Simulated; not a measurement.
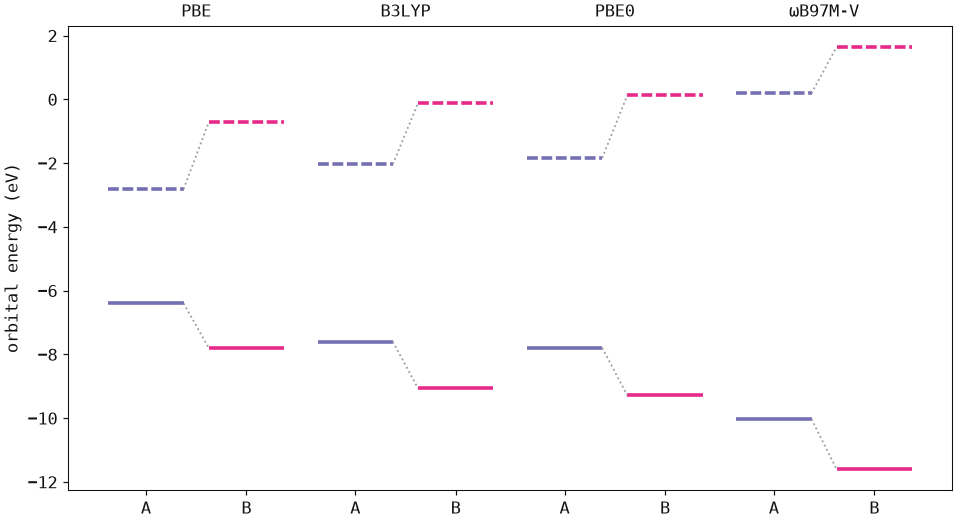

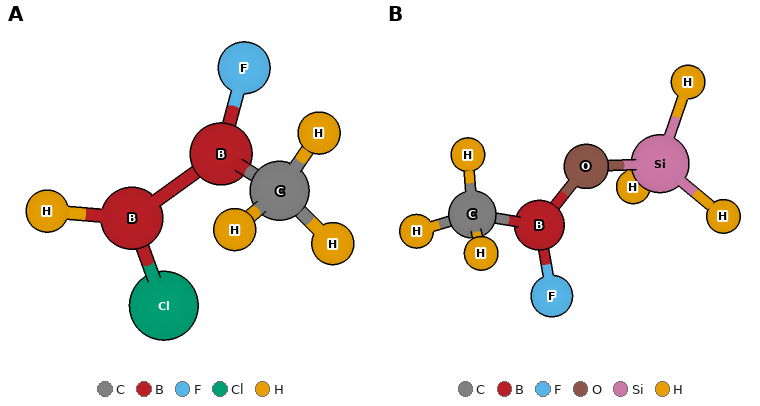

One change: A, CH₄B₂ClF (SMILES CB(F)BCl), becomes B, CH₆BFOSi (SMILES CB(F)O[SiH3]). BHCl (bound through B) on B is replaced by SiH₃O (bound through O). HOMO (solid) and LUMO (dashed) computed in def2-TZVPP at PBE0-D4/def2-TZVP geometries, both minima by their frequencies, gas phase. Empty levels above zero depend strongly on the basis.

What does the change do to HOMO and LUMO?

PBE: the HOMO falls by 1.39 eV, the LUMO rises by 2.09 eV, and the separation goes from 3.59 to 7.07 eV. B3LYP: the HOMO falls by 1.46 eV, the LUMO rises by 1.91 eV, and the separation goes from 5.57 to 8.95 eV. PBE0: the HOMO falls by 1.49 eV, the LUMO rises by 1.97 eV, and the separation goes from 5.96 to 9.41 eV. ωB97M-V: the HOMO falls by 1.57 eV, the LUMO rises by 1.46 eV, and the separation goes from 10.22 to 13.25 eV.

Do the functionals agree on the effect?

They agree on the direction for both levels; the HOMO shift lies between −1.57 and −1.39 eV and the LUMO shift between 1.46 and 2.09 eV, while the separations themselves differ by up to 6.6 eV between functionals.

Known limits of this run: one conformer of each flexible molecule.
